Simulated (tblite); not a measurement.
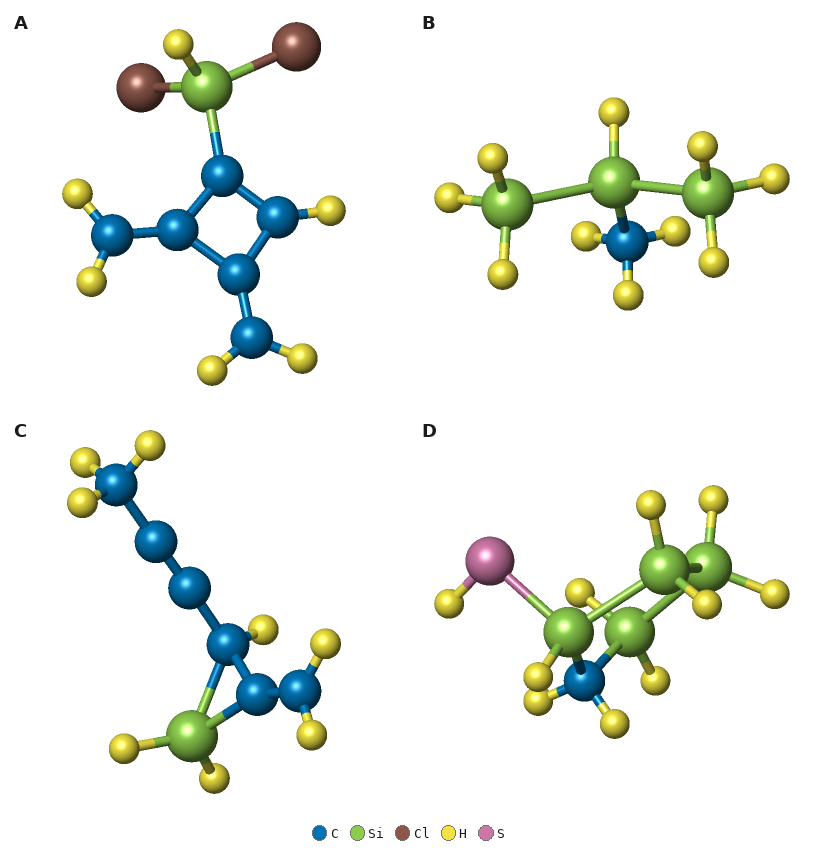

The picture comes from a calculation with tblite.

```xyz
15
charge 0, multiplicity 1
C    -2.1532   -1.4791    0.0196
C    -1.7796   -0.2448   -0.2317
Si   -1.8578    1.5990   -0.0597
C    -0.6046    0.4188   -0.9182
C     0.6961    0.1687   -0.3966
C     1.7791   -0.0331    0.0824
C     3.0952   -0.2815    0.6345
H    -3.0503   -1.7039    0.5766
H    -1.5824   -2.3302   -0.3272
H    -2.7374    2.3509   -0.9390
H    -1.4858    2.2047    1.2055
H    -0.6326    0.3749   -2.0048
H     3.8016    0.4683    0.2757
H     3.0569   -0.2357    1.7235
H     3.4504   -1.2691    0.3374
```

> Which panel shows the molecule in this file?

C. The file holds C6H8Si, `C=C1[SiH2][C@H]1C#CC`.

Cost: 4 timed runs behind this (inputs of 14 to 16 atoms) took 0.73 to 1.4 s of wall time each, on one thread of Arm Neoverse N1. The hosts were shared, so the times are rough.
